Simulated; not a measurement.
# Fe/AgBr/Fe: conductance against the thickness of the layer, part 8 of 9

Aim: the conductance of Fe/AgBr/Fe junctions as the barrier thickens. Both electrodes are Fe bcc(001) sqrt2 x sqrt2; the barrier is AgBr rock salt(001) (non-polar). In the first transport cell, after relaxation, the nearest pair of electrode and barrier is Fe–Br at 2.65 Å, along the normal, at the lower face and Fe–Br at 2.65 Å, along the normal, at the upper one. All share a net of side 4.13 Å, which strains the lower electrode by +3.2 % and the barrier by +0.0 %, against typed lattice constants near PBE's. The first steps treat the bulk electrodes alone.

PBE DFT, plane waves, PAW files (the session's first sound run).

So far. Step 8 (Conductance with antiparallel moments, 58 atoms …): G = 2.1e13 S/m² (1/G = 0.0476 Ω µm²), 0.64 times the parallel value. The largest error estimate is 45 %, from the leads' potential steps. In the worse lead the potential repeats within 73 meV, which the program flags as too much for a lead, so G carries that doubt. Step 9 (Conductance on a fine mesh, atomic planes in the …): G = 6.5e12 S/m² (1/G = 0.154 Ω µm²), 0.20 times the step before of this kind.

## 10. The series together

Times are for 1 × NVIDIA GB200 with 8 threads of Arm Neoverse V2, shared host. The runs compared:

| no. | gap between the electrodes (Å) | junction conductance (S/m²) | resistance-area product beyond the leads (Ω um²) | time | memory (GiB) |
| --- | --- | --- | --- | --- | --- |
| 1 | 8.32 | 5.21e13 | 0.01844 | 2.7 min | 2.7 |
| 2 | 11.29 | 3.27e13 | 0.02974 | 3.2 min | 2.6 |
| 3 | 14.27 | 6.50e12 | 0.1530 | 3.1 min | 2.7 |

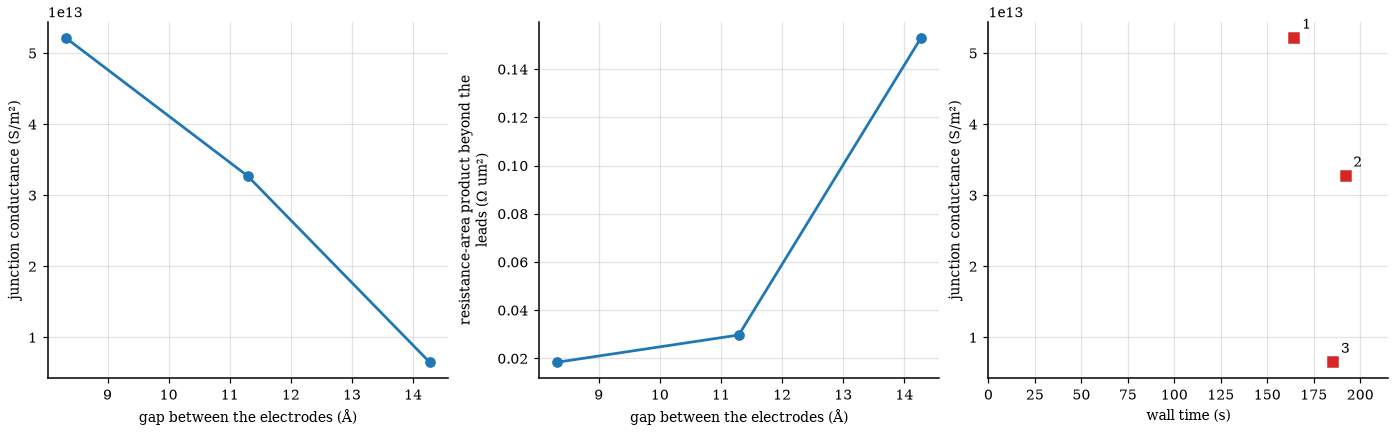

The series as plots; the last panel sets the first result against cost, with the runs numbered as in the table.

The runs together, line t_junction_0_up. Table of t_junction_0_up by energy, zero at the Fermi level:

| energy (eV) | 8.32 | 11.29 | 14.27 |
| --- | --- | --- | --- |
| -0.260 | 0.119 | 0.0393 | 0.0148 |
| -0.223 | 0.116 | 0.0397 | 0.0154 |
| -0.185 | 0.114 | 0.0414 | 0.0160 |
| -0.147 | 0.113 | 0.0529 | 0.0162 |
| -0.110 | 0.133 | 0.0535 | 0.0191 |
| -0.072 | 0.135 | 0.0658 | 0.0203 |
| -0.035 | 0.128 | 0.0625 | 0.0204 |
| 0.003 | 0.150 | 0.0768 | 0.0240 |
| 0.040 | 0.150 | 0.0853 | 0.0263 |
| 0.077 | 0.152 | 0.0934 | 0.0264 |
| 0.115 | 0.158 | 0.103 | 0.0268 |
| 0.152 | 0.158 | 0.111 | 0.0278 |
| 0.190 | 0.158 | 0.112 | 0.0277 |
| 0.228 | 0.162 | 0.117 | 0.0275 |
| 0.265 | 0.158 | 0.124 | 0.0278 |

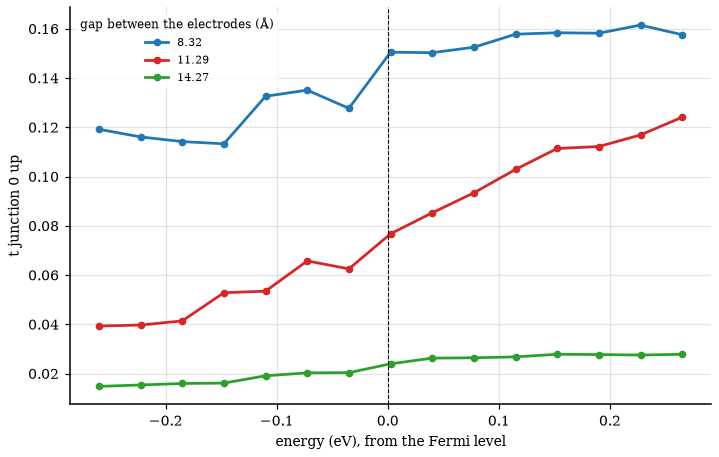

t_junction_0_up against energy.

## 11. Conductance with antiparallel moments, atomic planes in the barrier 4, gap between the electrodes 14.27 Å

The antiparallel state for this cell.

The input, input.yaml:

```yaml
crystal:
  lattice:
    - [4.13, 0.0, 0.0]
    - [0.0, 4.13, 0.0]
    - [0.0, 0.0, 61.1035819784]
  atoms:
    - { symbol: Fe, position: [0.0, 0.0, 0.1145595687], spin: 2.4 }
    - { symbol: Fe, position: [0.5, 0.5, 0.1145595687], spin: 2.4 }
    - { symbol: Fe, position: [0.5, 0.0, 0.137029794], spin: 2.4 }
    - { symbol: Fe, position: [0.0, 0.5, 0.137029794], spin: 2.4 }
    - { symbol: Fe, position: [0.0, 0.0, 0.1595000193], spin: 2.4 }
    - { symbol: Fe, position: [0.5, 0.5, 0.1595000193], spin: 2.4 }
    - { symbol: Fe, position: [0.5, 0.0, 0.1819702446], spin: 2.4 }
    - { symbol: Fe, position: [0.0, 0.5, 0.1819702446], spin: 2.4 }
    - { symbol: Fe, position: [0.0, 0.0, 0.2044404698], spin: 2.4 }
    - { symbol: Fe, position: [0.5, 0.5, 0.2044404698], spin: 2.4 }
    - { symbol: Fe, position: [0.5, 0.0, 0.2269106951], spin: 2.4 }
    - { symbol: Fe, position: [0.0, 0.5, 0.2269106951], spin: 2.4 }
    - { symbol: Fe, position: [0.0, 0.0, 0.2493809204], spin: 2.4 }
    - { symbol: Fe, position: [0.5, 0.5, 0.2493809204], spin: 2.4 }
    - { symbol: Fe, position: [0.5, 0.0, 0.2718511457], spin: 2.4 }
    - { symbol: Fe, position: [0.0, 0.5, 0.2718511457], spin: 2.4 }
    - { symbol: Fe, position: [0.0, 0.0, 0.2943213709], spin: 2.4 }
    - { symbol: Fe, position: [0.5, 0.5, 0.2943213709], spin: 2.4 }
    - { symbol: Fe, position: [0.5, 0.0, 0.3167915962], spin: 2.4 }
    - { symbol: Fe, position: [0.0, 0.5, 0.3167915962], spin: 2.4 }
    - { symbol: Fe, position: [0.0, 0.0, 0.3392618215], spin: 2.4 }
    - { symbol: Fe, position: [0.5, 0.5, 0.3392618215], spin: 2.4 }
    - { symbol: Fe, position: [0.5, 0.0, 0.3617320467], spin: 2.4 }
    - { symbol: Fe, position: [0.0, 0.5, 0.3617320467], spin: 2.4 }
    - { symbol: Fe, position: [0.0, 0.0, 0.3843287559], spin: 2.4 }
    - { symbol: Fe, position: [0.5, 0.5, 0.3821557777], spin: 2.4 }
    - { symbol: Br, position: [0.0, 0.0, 0.4277332006] }
    - { symbol: Ag, position: [0.5, 0.5, 0.4261625451] }
    - { symbol: Br, position: [0.5, 0.5, 0.4756493104] }
    - { symbol: Ag, position: [0.0, 0.0, 0.4756493153] }
    - { symbol: Br, position: [0.0, 0.0, 0.5243507522] }
    - { symbol: Ag, position: [0.5, 0.5, 0.5243507571] }
    - { symbol: Br, position: [0.5, 0.5, 0.572266885] }
    - { symbol: Ag, position: [0.0, 0.0, 0.5738375079] }
    - { symbol: Fe, position: [0.5, 0.5, 0.6156712597], spin: -2.4 }
    - { symbol: Fe, position: [0.0, 0.0, 0.6178442122], spin: -2.4 }
    - { symbol: Fe, position: [0.0, 0.5, 0.6382679533], spin: -2.4 }
    - { symbol: Fe, position: [0.5, 0.0, 0.6382679533], spin: -2.4 }
    - { symbol: Fe, position: [0.5, 0.5, 0.6607381785], spin: -2.4 }
    - { symbol: Fe, position: [0.0, 0.0, 0.6607381785], spin: -2.4 }
    - { symbol: Fe, position: [0.0, 0.5, 0.6832084038], spin: -2.4 }
    - { symbol: Fe, position: [0.5, 0.0, 0.6832084038], spin: -2.4 }
    - { symbol: Fe, position: [0.5, 0.5, 0.7056786291], spin: -2.4 }
    - { symbol: Fe, position: [0.0, 0.0, 0.7056786291], spin: -2.4 }
    - { symbol: Fe, position: [0.0, 0.5, 0.7281488543], spin: -2.4 }
    - { symbol: Fe, position: [0.5, 0.0, 0.7281488543], spin: -2.4 }
    - { symbol: Fe, position: [0.5, 0.5, 0.7506190796], spin: -2.4 }
    - { symbol: Fe, position: [0.0, 0.0, 0.7506190796], spin: -2.4 }
    - { symbol: Fe, position: [0.0, 0.5, 0.7730893049], spin: -2.4 }
    - { symbol: Fe, position: [0.5, 0.0, 0.7730893049], spin: -2.4 }
    - { symbol: Fe, position: [0.5, 0.5, 0.7955595302], spin: -2.4 }
    - { symbol: Fe, position: [0.0, 0.0, 0.7955595302], spin: -2.4 }
    - { symbol: Fe, position: [0.0, 0.5, 0.8180297554], spin: -2.4 }
    - { symbol: Fe, position: [0.5, 0.0, 0.8180297554], spin: -2.4 }
    - { symbol: Fe, position: [0.5, 0.5, 0.8404999807], spin: -2.4 }
    - { symbol: Fe, position: [0.0, 0.0, 0.8404999807], spin: -2.4 }
    - { symbol: Fe, position: [0.0, 0.5, 0.862970206], spin: -2.4 }
    - { symbol: Fe, position: [0.5, 0.0, 0.862970206], spin: -2.4 }
    - { symbol: Fe, position: [0.5, 0.5, 0.8854404313], spin: -2.4 }
    - { symbol: Fe, position: [0.0, 0.0, 0.8854404313], spin: -2.4 }
magnetization:
  spin_polarized: true
kpoints:
  mp_grid: { grid: [8, 8, 1] }
scf:
  occupations: { method: fermi_dirac, width: 0.1 }
  max_iter: 150
hamiltonian:
  xc: pbe
output:
  transmission:
    kmesh: [18, 18]
    e_range: [-0.26, 0.27]
    de: 0.0375
    leads: [[10, 12], [46, 48]]
```

The run is started by

```
dft run input.yaml --threads 8 --pin off --max-ram 40960MiB --backend cuda --events-out ev --progress --plain --runs-dir out
```

Numbers of over 12 decimals in the logs are rounded to 6 here.

Output:

```text
[...]
Crystal: 60 atoms, lattice volume = 1042.238 Å³
Basis set: ecut = 420 eV, 20285 PW (Γ)
Bands: 637, of which v1, the nominal top of the filled ones, is band 468 counted from 1 (467 counted from 0)
Symmetry: 8 space group operations
[...]
k-points: 15 of 64
[...]
Starting moments: Σ|m| = 124.8 μB on 52 of 60 sites
[...]
--- Transmission ---
  basis      : 145 plane waves across, 52 finite elements along
  points     : 55, standing for a mesh of 18 x 18
[...]
filled         : 18.6 meV over the level at which it is neutral
    channels       : 4.203704e0 up, 1.956790e0 down
[...]
filled         : 15.9 meV over the level at which it is neutral
    channels       : 1.932099e0 up, 4.253086e0 down
[...]
junction   : crystal 0 to crystal 1, 14.55 to 45.18 Å
    transmission   : 4.671068e-3 up, 4.678032e-3 down
[...]
resistance     : 4.2588e-1 Ω µm² beyond half of each lead's own
[key lines of the parts left out:]
SCF converged after 21 iterations
```

Run time: 3.4 min. Hardware: 1 × NVIDIA GB200 with 8 threads of Arm Neoverse V2, shared host; peak memory 3 GiB.

G = 2.3e12 S/m² (1/G = 0.427 Ω µm²), 0.36 times the parallel value, a change inside the error estimates. The largest error estimate is 1414 %, from the leads' potential steps. In the worse lead the potential repeats within 73 meV, which the program flags as too much for a lead, so G carries that doubt.

## 12. Side by side

Times are for 1 × NVIDIA GB200 with 8 threads of Arm Neoverse V2, shared host. Results by setting:

| no. | gap between the electrodes (Å) | junction conductance (S/m²) | time | memory (GiB) |
| --- | --- | --- | --- | --- |
| 1 | 8.32 | 3.27e13 | 3 min | 2.8 |
| 2 | 11.29 | 2.10e13 | 3.2 min | 3.0 |
| 3 | 14.27 | 2.34e12 | 3.4 min | 3.0 |

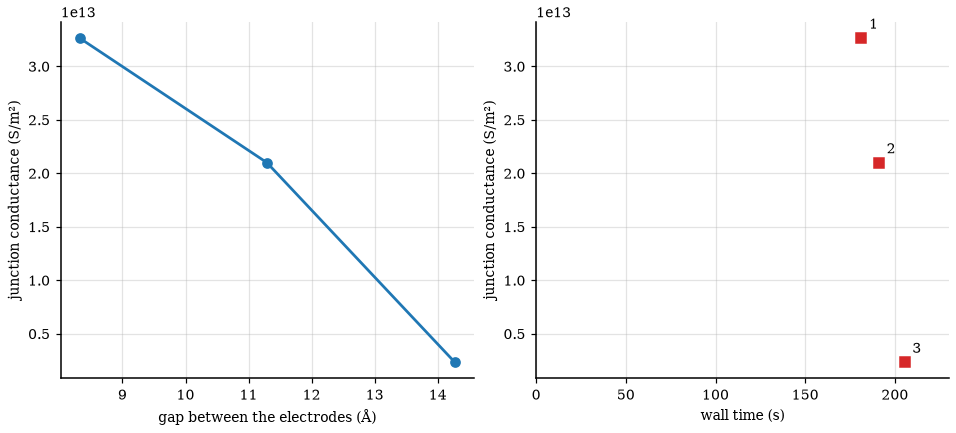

The series as plots; the last panel sets the first result against cost, with the runs numbered as in the table.

## 13. Decay with thickness

This step: Fit of the logarithm of the conductance against the barrier's thickness, from PBE DFT, plane waves, PAW files.

No new run: the logarithm is fitted against the thickness.

This step gave:

| Property | Result |
| --- | --- |
| decay constant of the conductance | 0.35 Å⁻¹ |
| r.m.s. misfit of ln G | 0.27 |

From the end points alone, β = ln(5.21e+13 / 6.5e+12) / 5.95 Å = 2.08 / 5.95 Å = 0.35 Å⁻¹. One end point carries an error estimate of 236 %; a factor of 3.4 on it would move β by 0.20 Å⁻¹.

## 14. Magnetoresistance

This step: Tunnel magnetoresistance from the conductances of both alignments, PBE DFT, plane waves, PAW files.

No new run: the two alignments are divided.

Tmr, by row:

| gap (Å) | G parallel (S/m²) | G antiparallel (S/m²) | TMR (%) |
| --- | --- | --- | --- |
| 8.317 | 5.21e13 | 3.27e13 | 59.66 |
| 11.29 | 3.27e13 | 2.10e13 | 55.83 |
| 14.27 | 6.50e12 | 2.34e12 | 177.5 |

## 15. The same cell, other settings, 58 atoms

This step: PBE DFT, plane waves, PAW files; ballistic transmission by layer matching between semi-infinite leads; changed: hamiltonian.hubbard = {"sites": [{"species": "Ag", "l": "d", "u_eff": 6.0}], "double_counting": "fll"}, scf.occupations.method = "cold", scf.occupations.width = 0.025, scf.eigensolver.kind = "davidson", basis.precision = "f64".

System of this step: Fe/AgBr/Fe. The cell holds 58 atoms: 52 Fe, 3 Br and 3 Ag. Its edges and angles: a = 4.130 Å, b = 4.130 Å, c = 58.128 Å, α = 90.0°, β = 90.0°, γ = 90.0°. Regions: left electrode, 26 atoms (26 Fe); barrier, 6 atoms (3 Br and 3 Ag); right electrode, 26 atoms (26 Fe). Vacuum lies along c.

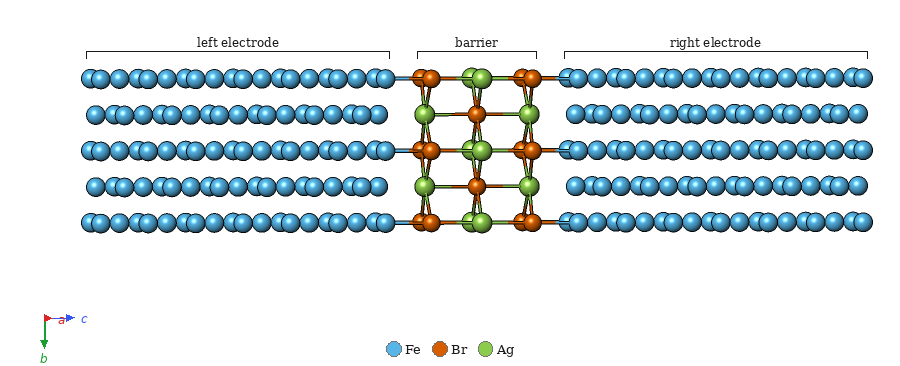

The cell of this step (iron blue, bromine orange, silver green). 1×2×1 cells are drawn. Some periodic images of atoms are drawn too.

This run repeats an earlier one, its twin (the spectrum run, 3 atomic planes between the electrodes), with six settings changed (scf.occupations.method, scf.occupations.width, scf.eigensolver.kind, hamiltonian.hubbard.sites, hamiltonian.hubbard.double_counting, basis.precision; files written aside). It is meant to test how the run responds to these settings. Where the input is shown as a difference, that is against the step before, not the twin.

The input, input.yaml:

```yaml
crystal:
  lattice:
    - [4.13, 0.0, 0.0]
    - [0.0, 4.13, 0.0]
    - [0.0, 0.0, 58.127749437]
  atoms:
    - { symbol: Fe, position: [0.0, 0.0, 0.1204244112], spin: 2.4 }
    - { symbol: Fe, position: [0.5, 0.5, 0.1204244112], spin: 2.4 }
    - { symbol: Fe, position: [0.5, 0.0, 0.1440449929], spin: 2.4 }
    - { symbol: Fe, position: [0.0, 0.5, 0.1440449929], spin: 2.4 }
    - { symbol: Fe, position: [0.0, 0.0, 0.1676655745], spin: 2.4 }
    - { symbol: Fe, position: [0.5, 0.5, 0.1676655745], spin: 2.4 }
    - { symbol: Fe, position: [0.5, 0.0, 0.1912861562], spin: 2.4 }
    - { symbol: Fe, position: [0.0, 0.5, 0.1912861562], spin: 2.4 }
    - { symbol: Fe, position: [0.0, 0.0, 0.2149067378], spin: 2.4 }
    - { symbol: Fe, position: [0.5, 0.5, 0.2149067378], spin: 2.4 }
    - { symbol: Fe, position: [0.5, 0.0, 0.2385273195], spin: 2.4 }
    - { symbol: Fe, position: [0.0, 0.5, 0.2385273195], spin: 2.4 }
    - { symbol: Fe, position: [0.0, 0.0, 0.2621479011], spin: 2.4 }
    - { symbol: Fe, position: [0.5, 0.5, 0.2621479011], spin: 2.4 }
    - { symbol: Fe, position: [0.5, 0.0, 0.2857684828], spin: 2.4 }
    - { symbol: Fe, position: [0.0, 0.5, 0.2857684828], spin: 2.4 }
    - { symbol: Fe, position: [0.0, 0.0, 0.3093890644], spin: 2.4 }
    - { symbol: Fe, position: [0.5, 0.5, 0.3093890644], spin: 2.4 }
    - { symbol: Fe, position: [0.5, 0.0, 0.3330096461], spin: 2.4 }
    - { symbol: Fe, position: [0.0, 0.5, 0.3330096461], spin: 2.4 }
    - { symbol: Fe, position: [0.0, 0.0, 0.3566302278], spin: 2.4 }
    - { symbol: Fe, position: [0.5, 0.5, 0.3566302278], spin: 2.4 }
    - { symbol: Fe, position: [0.5, 0.0, 0.3802508094], spin: 2.4 }
    - { symbol: Fe, position: [0.0, 0.5, 0.3802508094], spin: 2.4 }
    - { symbol: Fe, position: [0.0, 0.0, 0.4040043503], spin: 2.4 }
    - { symbol: Fe, position: [0.5, 0.5, 0.4017201271], spin: 2.4 }
    - { symbol: Br, position: [0.0, 0.0, 0.4496308724] }
    - { symbol: Ag, position: [0.5, 0.5, 0.4479798076] }
    - { symbol: Br, position: [0.5, 0.5, 0.5000000329] }
    - { symbol: Ag, position: [0.0, 0.0, 0.5000000381] }
    - { symbol: Br, position: [0.0, 0.0, 0.5503692177] }
    - { symbol: Ag, position: [0.5, 0.5, 0.5520202481] }
    - { symbol: Fe, position: [0.0, 0.0, 0.5959956662], spin: 2.4 }
    - { symbol: Fe, position: [0.5, 0.5, 0.5982798623], spin: 2.4 }
    - { symbol: Fe, position: [0.5, 0.0, 0.6197491906], spin: 2.4 }
    - { symbol: Fe, position: [0.0, 0.5, 0.6197491906], spin: 2.4 }
    - { symbol: Fe, position: [0.0, 0.0, 0.6433697722], spin: 2.4 }
    - { symbol: Fe, position: [0.5, 0.5, 0.6433697722], spin: 2.4 }
    - { symbol: Fe, position: [0.5, 0.0, 0.6669903539], spin: 2.4 }
    - { symbol: Fe, position: [0.0, 0.5, 0.6669903539], spin: 2.4 }
    - { symbol: Fe, position: [0.0, 0.0, 0.6906109356], spin: 2.4 }
    - { symbol: Fe, position: [0.5, 0.5, 0.6906109356], spin: 2.4 }
    - { symbol: Fe, position: [0.5, 0.0, 0.7142315172], spin: 2.4 }
    - { symbol: Fe, position: [0.0, 0.5, 0.7142315172], spin: 2.4 }
    - { symbol: Fe, position: [0.0, 0.0, 0.7378520989], spin: 2.4 }
    - { symbol: Fe, position: [0.5, 0.5, 0.7378520989], spin: 2.4 }
    - { symbol: Fe, position: [0.5, 0.0, 0.7614726805], spin: 2.4 }
    - { symbol: Fe, position: [0.0, 0.5, 0.7614726805], spin: 2.4 }
    - { symbol: Fe, position: [0.0, 0.0, 0.7850932622], spin: 2.4 }
    - { symbol: Fe, position: [0.5, 0.5, 0.7850932622], spin: 2.4 }
    - { symbol: Fe, position: [0.5, 0.0, 0.8087138438], spin: 2.4 }
    - { symbol: Fe, position: [0.0, 0.5, 0.8087138438], spin: 2.4 }
    - { symbol: Fe, position: [0.0, 0.0, 0.8323344255], spin: 2.4 }
    - { symbol: Fe, position: [0.5, 0.5, 0.8323344255], spin: 2.4 }
    - { symbol: Fe, position: [0.5, 0.0, 0.8559550071], spin: 2.4 }
    - { symbol: Fe, position: [0.0, 0.5, 0.8559550071], spin: 2.4 }
    - { symbol: Fe, position: [0.0, 0.0, 0.8795755888], spin: 2.4 }
    - { symbol: Fe, position: [0.5, 0.5, 0.8795755888], spin: 2.4 }
magnetization:
  spin_polarized: true
kpoints:
  mp_grid: { grid: [8, 8, 1] }
scf:
  occupations: { method: cold, width: 0.025 }
  max_iter: 150
  eigensolver: { kind: davidson }
hamiltonian:
  xc: pbe
  hubbard: { sites: [{ species: Ag, l: d, u_eff: 6.0 }], double_counting: fll }
output:
  transmission:
    kmesh: [8, 8]
    e_range: [-4, 2]
    de: 0.1
    leads: [[10, 12], [44, 46]]
  dos: { projected: true, e_range: [-6, 5], de: 0.05 }
  write_potential: true
  write_density: true
  volumetric_format: npy
basis:
  precision: f64
```

Output:

```text
Warning: the atoms were moved onto the symmetric positions of the space group found under crystal.symmetry.tolerance 1.0e-5 (fractional; no operation is sought that the atoms, as they stand in a round, miss by more than twice it, and no atom is moved by as much as it), and the run uses the moved positions. Before a round's move an operation carried an atom to 4.79e-6 Å from where it should land, the largest such dist [...]
Fe: projections on atomic orbitals take those of the free atom [Ne] 3s2 3p6 3d6 4s2, of charge +0.00 (hamiltonian.pseudopotentials.projection_atoms); the dataset's partial waves leave at most 1.1e-6 of an orbital's norm unspanned inside its sphere
Br: projections on atomic orbitals take those of the free atom [Ar 3d10] 4s2 4p5, of charge +0.00 (hamiltonian.pseudopotentials.projection_atoms); the dataset's partial waves leave at most 2.8e-6 of an orbital's norm unspanned inside its sphere
Ag: projections on atomic orbitals take those of the free atom [Ar 3d10] 4s2 4p6 4d10 5s1, of charge +0.00 (hamiltonian.pseudopotentials.projection_atoms); the dataset's partial waves leave at most 1.2e-5 of an orbital's norm unspanned inside its sphere
Engine: dft, aarch64-unknown-linux-gnu
Pseudopotentials: kind: paw
[...]
SCF 1 converged in 146 iterations: F = -264097.111900 eV  dr2 = 3.92e-8
[...]
SCF converged after 146 iterations
[...]
Occupation matrices written to <dir>
```

The job ended after 5.1 min (1 × NVIDIA GB200 with 8 threads; peak memory 11 GiB).

The run ended with an error after its SCF cycle had converged; no result of it is taken.

[end of part 8 of 9]

[Logs are printed without paths, hosts, clocks, repeated set-up lines and the standing remarks that a program may print on its own settings, such as how far it seeks lower states.]

[Hosts, paths, dates, database ids (printed as entryN), source tags and the programs' standing remarks are cut or masked in the printed files.]
